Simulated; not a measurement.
# Lattice dynamics of CaSbCN (built on the sites of a database entry of CaCN2)

Wanted: phonon frequencies of CaSbCN (built on the sites of a database entry of CaCN2) and what follows from them.

Main program and level: unnamed code; DFT PBEsol, scalar-relativistic, plane waves, PAW.

The structure was built from a prototype and need not be the compound's stable phase.

**1. Starting point**

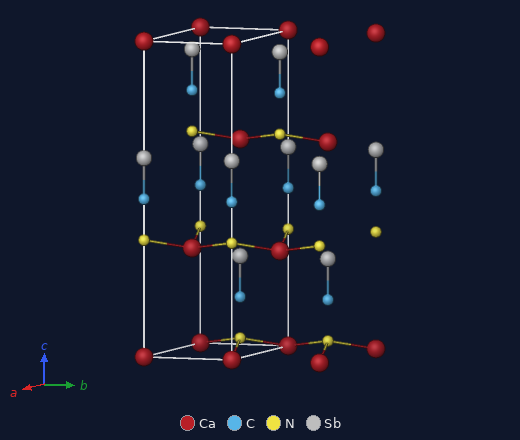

The starting structure, seen from a free direction (calcium red, carbon blue, nitrogen yellow, antimony light grey). 1×2×1 cells are drawn. This picture shows the conventional cell, with its axes. Bonds to atoms that aren't drawn are left out. Some periodic images of atoms are drawn too.

**2. Coarse relaxation**

The start is far from rest, so a relaxation with loose tolerances brings it close first.

input.yaml reads:

```yaml
crystal:
  lattice:
    - [2.06706, 1.19342, 4.99758]
    - [-2.06706, 1.19342, 4.99758]
    - [0.0, -2.38684, 4.99758]
  atoms:
    - { symbol: Ca, position: [0.0, 0.0, 0.0] }
    - { symbol: C, position: [0.5, 0.5, 0.5] }
    - { symbol: "N", position: [0.63, 0.63, 0.63] }
    - { symbol: Sb, position: [0.37, 0.37, 0.37] }
kpoints:
  mp_grid: { grid: [6, 6, 6] }
hamiltonian:
  xc: pbesol
scf:
  occupations: { method: gaussian, width: 0.1 }
output:
  forces: true
  stress: true
  eigenvalues: true
relax:
  adjacent_minimum: "off"
  f_tol: 0.05
  max_steps: 80
  cell: { stress_tol: 0.5 }
```

The run is started by

```
dft run input.yaml --threads 8 --pin off --max-ram 14336MiB --backend cpu --events-out ev --progress --plain --runs-dir out
```

Numbers of over 12 decimals in the logs are rounded to 6 here.

What it wrote:

```text
The last accepted step is kept in <dir> (removed where the run ends without a failure and the disk answers)
Engine: dft, x86_64-unknown-linux-gnu
Pseudopotentials: kind: paw
Pseudopotential: Ca, paw, valence charge 10, recommended cutoff 420 eV (normal), Ca.paw
Pseudopotential: C, paw, valence charge 4, recommended cutoff 420 eV (normal), C.paw
[...]
cell:  # Å, volume = 90.4229 Å³
    - [2.116623, 1.222033, 5.826405]
    - [-2.116623, 1.222033, 5.826405]
    - [-4.2357166810288045e-18, -2.444066, 5.826405]
  atoms:
    - { symbol: Ca, position: [-0.030736, -0.030736, -0.030736] }
    - { symbol: C, position: [0.524314, 0.524314, 0.524314] }
    - { symbol: N, position: [0.594562, 0.594562, 0.594562] }
    - { symbol: Sb, position: [0.411860, 0.411860, 0.411860] }
[key lines of the parts left out:]
SCF converged after 5 iterations
Free energy (F): -8827.115813 eV
Fermi energy:    7.127901 eV
P = ⅓ Tr σ = -0.0581 GPa (-0.581 kbar)
```

It took 11 s on 8 threads of Intel Xeon Platinum 8488C (Sapphire Rapids), shared host; peak memory 0.61 GiB; 72 s of CPU time.

The steps of the relaxation:

```
step  energy less that of the first step (eV)  largest force component (eV/Å)  pressure (GPa)  volume (Å³)
   1                                   0.0000                          4.3944           18.67        73.97
   2                                  -3.6004                          6.9077            6.09        79.95
   3                                  -7.5711                          7.9681            3.53        83.79
   4                                  -5.5268                         34.2898           27.75        86.41
   5                                  -8.2398                          5.8614            1.92        86.42
   6                                  -8.6284                          0.8564            2.70        89.09
   7                                  -8.7420                          0.3102            0.59        90.18
   8                                  -8.8110                          0.4037           -0.84        89.63
   9                                  -8.8298                          0.2826           -0.51        88.45
  10                                  -8.8368                          0.1583           -0.08        88.04
  11                                  -8.8371                          0.0084            0.05        88.15
 12*                                  -8.8972                          0.1039            0.84        88.15
  13                                  -8.9032                          0.3126            0.22        90.52
  14                                  -8.9059                          0.0461           -0.06        90.42
 15*                                  -8.9087                          0.0490           -0.06        90.42
```

Relaxation steps marked * repeat the geometry before them on a plane-wave basis chosen anew for their cell, so energy and pressure can jump there. Relaxation step 4 was tried and not accepted.

The run keeps the 6 symmetry operations that it works with, so distortions that break them were not tested.

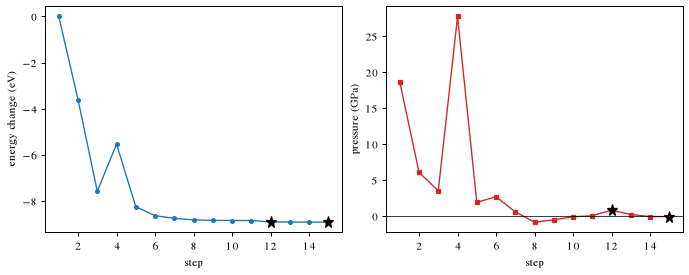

Energy and pressure along the relaxation. Stars mark steps on a basis chosen anew.

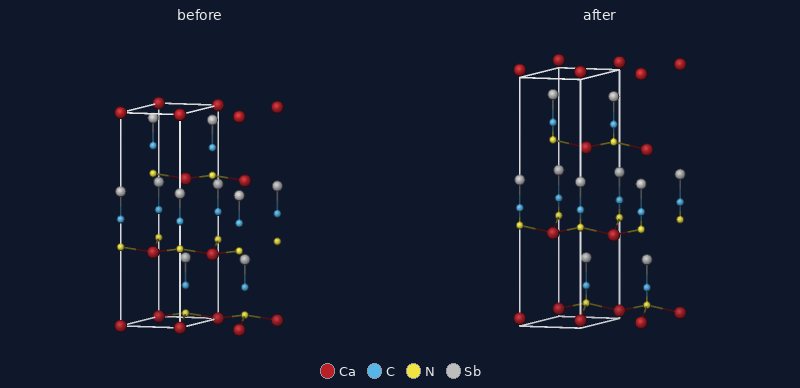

The structure before and after the relaxation, drawn at the same scale. Bonds to atoms that aren't drawn are left out.

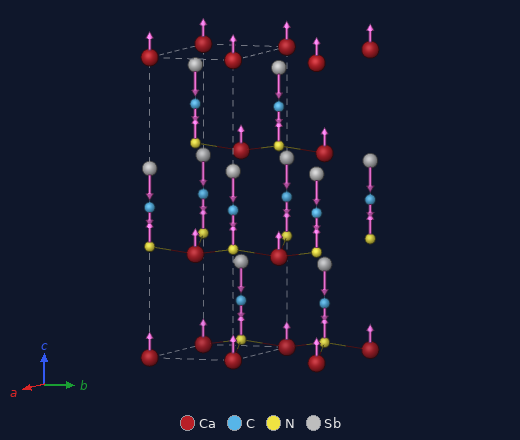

Displacements in the relaxation, exaggerated, measured against the changing cell; the longest in the cell stands for 0.73 Å. Bonds to atoms that aren't drawn are left out. 1×2×1 conventional cells are drawn. Some periodic images of atoms are drawn too.

```
     cell as run  before  after   change
           a (Å)   5.538  6.318  +14.1 %
           b (Å)   5.538  6.318  +14.1 %
           c (Å)   5.538  6.318  +14.1 %
           α (°)   43.83  39.15  -10.7 %
           β (°)   43.83  39.15  -10.7 %
           γ (°)   43.83  39.15  -10.7 %
volume (Å³/atom)   18.49  22.61  +22.2 %
```

The atoms that moved most (Å, as changes of fractional coordinates times the final cell):

```
atom     dx     dy      dz  length
 Sb4  0.000  0.000   0.732   0.732
  N3  0.000  0.000  -0.619   0.619
 Ca1  0.000  0.000  -0.537   0.537
  C2  0.000  0.000   0.425   0.425
```

Final coordinates:

```cif
data_structure
_symmetry_space_group_name_H-M 'P 1'
_symmetry_Int_Tables_number 1
_cell_length_a 6.3183
_cell_length_b 6.3183
_cell_length_c 6.3183
_cell_angle_alpha 39.145
_cell_angle_beta 39.145
_cell_angle_gamma 39.145
_cell_volume 90.42
loop_
_atom_site_label
_atom_site_type_symbol
_atom_site_fract_x
_atom_site_fract_y
_atom_site_fract_z
_atom_site_occupancy
Ca1 Ca 0.96926 0.96926 0.96926 1
C2 C 0.52431 0.52431 0.52431 1
N3 N 0.59456 0.59456 0.59456 1
Sb4 Sb 0.41186 0.41186 0.41186 1
```

Numbers from this step:

```yaml
pressure: -0.05814 GPa
volume_per_atom: 22.61 Å³
gap_on_the_k_mesh: 0.2706 eV
direct_gap_on_mesh: 0.7876 eV
```

In this step the volume went from 18.49 to 22.61 Å³/atom.

**3. Bringing the structure to rest**

Harmonic phonons are second derivatives at a point where the forces vanish, and they are wanted at zero stress, so atoms and cell are relaxed first.

input.yaml reads:

```yaml
crystal:
  lattice:
    - [2.1166228666, 1.2220327818, 5.8264052701]
    - [-2.1166228666, 1.2220327818, 5.8264052701]
    - [0.0, -2.4440655636, 5.8264052701]
  atoms:
    - { symbol: Ca, position: [-0.0307357917, -0.0307357917, -0.0307357917] }
    - { symbol: C, position: [0.5243139166, 0.5243139166, 0.5243139166] }
    - { symbol: "N", position: [0.5945617289, 0.5945617289, 0.5945617289] }
    - { symbol: Sb, position: [0.4118601462, 0.4118601462, 0.4118601462] }
kpoints:
  mp_grid: { grid: [9, 9, 9] }
hamiltonian:
  xc: pbesol
scf:
  occupations: { method: gaussian, width: 0.01 }
output:
  forces: true
  stress: true
  eigenvalues: true
relax:
  adjacent_minimum: "off"
  f_tol: 0.005
  max_steps: 80
  cell: { stress_tol: 0.05 }
```

What it wrote:

```text
[...]
--- Relaxed structure (4 steps of the walk, 4 accepted, 1 SCFs on fresh bases) ---
[...]
cell:  # Å, volume = 90.2312 Å³
    - [2.112511, 1.219659, 5.836714]
    - [-2.112511, 1.219659, 5.836714]
    - [0, -2.439317, 5.836714]
  atoms:
    - { symbol: Ca, position: [-0.030620, -0.030620, -0.030620] }
    - { symbol: C, position: [0.524260, 0.524260, 0.524260] }
    - { symbol: N, position: [0.594353, 0.594353, 0.594353] }
    - { symbol: Sb, position: [0.412007, 0.412007, 0.412007] }
[key lines of the parts left out:]
SCF converged after 6 iterations
Free energy (F): -8827.117098 eV
Fermi energy:    7.136464 eV
P = ⅓ Tr σ = 0.0022 GPa (0.022 kbar)
```

Wall time 7.3 s (8 threads); peak memory 0.62 GiB.

Step by step:

```
step  energy less that of the first step (eV)  largest force component (eV/Å)  pressure (GPa)  volume (Å³)
   1                                   0.0000                          0.0587           -0.07        90.42
   2                                  -0.0003                          0.0057           -0.01        90.27
   3                                  -0.0003                          0.0133           -0.02        90.27
   4                                  -0.0003                          0.0031            0.01        90.23
  5*                                  -0.0001                          0.0031            0.00        90.23
```

Relaxation steps marked * repeat the geometry before them on a plane-wave basis chosen anew for their cell, so energy and pressure can jump there.

The run keeps the 6 symmetry operations that it works with, so distortions that break them were not tested.

```
conventional cell, symmetrised  before   after  change
                         a (Å)   4.233   4.225  -0.2 %
                         b (Å)   4.233   4.225  -0.2 %
                         c (Å)  17.479  17.510  +0.2 %
              volume (Å³/atom)   22.61   22.56  -0.2 %
```

The relaxed structure:

```xyz
4
Lattice="2.1125 1.2197 5.8367 -2.1125 1.2197 5.8367 0.0000 -2.4393 5.8367" Properties=species:S:1:pos:R:3 pbc="T T T"
Ca    0.0000    0.0000   -0.5362
C     0.0000    0.0000    9.1799
N     0.0000    0.0000   10.4072
Sb    0.0000    0.0000    7.2143
```

This step gave:

```
pressure           : 0.002230 GPa
gap on the k-mesh  : 0.3218 eV
volume per atom    : 22.56 Å³
direct gap on mesh : 0.7277 eV
```

In this step the volume went from 22.61 to 22.56 Å³/atom.

**4. Tight relaxation**

Phonons need a cell at rest on their own settings, so the relaxation is repeated with tight tolerances on forces and stress, using the mesh and the filling of the phonon run that follows.

input.yaml reads:

```yaml
crystal:
  lattice:
    - [2.112510805, 1.2196586819, 5.8367137603]
    - [-2.112510805, 1.2196586819, 5.8367137603]
    - [0.0, -2.4393173639, 5.8367137603]
  atoms:
    - { symbol: Ca, position: [-0.0306202942, -0.0306202942, -0.0306202942] }
    - { symbol: C, position: [0.5242604965, 0.5242604965, 0.5242604965] }
    - { symbol: "N", position: [0.5943526784, 0.5943526784, 0.5943526784] }
    - { symbol: Sb, position: [0.4120071193, 0.4120071193, 0.4120071193] }
kpoints:
  mp_grid: { grid: [9, 9, 9] }
hamiltonian:
  xc: pbesol
scf:
  occupations: { method: fixed }
output:
  forces: true
  stress: true
  eigenvalues: true
relax:
  adjacent_minimum: "off"
  f_tol: 0.001
  max_steps: 60
  cell: { stress_tol: 0.01 }
```

What it wrote:

```text
[...]
Crystal: 4 atoms, lattice volume = 90.231 Å³
Basis set: ecut = 420 eV, 1771 PW (Γ), FFT grids on a1−a3, a2−a3, a3, exchange–correlation on 60×60×90 points (8 copies of the dense FFT grid, shifted against one another)
Bands: 21, of which v1, the nominal top of the filled ones, is band 17 counted from 1 (16 counted from 0)
Symmetry: 6 space group operations
[...]
--- Relaxed structure (6 steps of the walk, 5 accepted, 2 SCFs on fresh bases) ---
[...]
cell:  # Å, volume = 90.2284 Å³
    - [2.112768, 1.219807, 5.835114]
    - [-2.112768, 1.219807, 5.835114]
    - [0, -2.439614, 5.835114]
  atoms:
    - { symbol: Ca, position: [-0.030665, -0.030665, -0.030665] }
    - { symbol: C, position: [0.524278, 0.524278, 0.524278] }
    - { symbol: N, position: [0.594392, 0.594392, 0.594392] }
    - { symbol: Sb, position: [0.411996, 0.411996, 0.411996] }
[key lines of the parts left out:]
SCF converged after 6 iterations
Free energy (F): -8827.117106 eV
Fermi energy:    6.975080 eV
P = ⅓ Tr σ = 0.0018 GPa (0.018 kbar)
```

Wall time 12 s (8 threads); peak memory 0.6 GiB.

Little changed from the start: no atom moved by 0.005 Å and no cell edge by 0.1 %.

This step gave:

```yaml
pressure: 0.001750 GPa
gap_on_the_k_mesh: 0.3226 eV
direct_gap_on_mesh: 0.7286 eV
```

The largest force component left is 0.39 meV/Å and the pressure is 0.002 GPa, within the tolerances set. The cell now holds 22.56 Å³/atom.

(Continued in part 2 of 4.)

[Logs are printed without paths, hosts, clocks, repeated set-up lines and the standing remarks that a program may print on its own settings, such as how far it seeks lower states.]

[Hosts, paths, dates, database ids (printed as entryN), source tags and the programs' standing remarks are cut or masked in the printed files.]
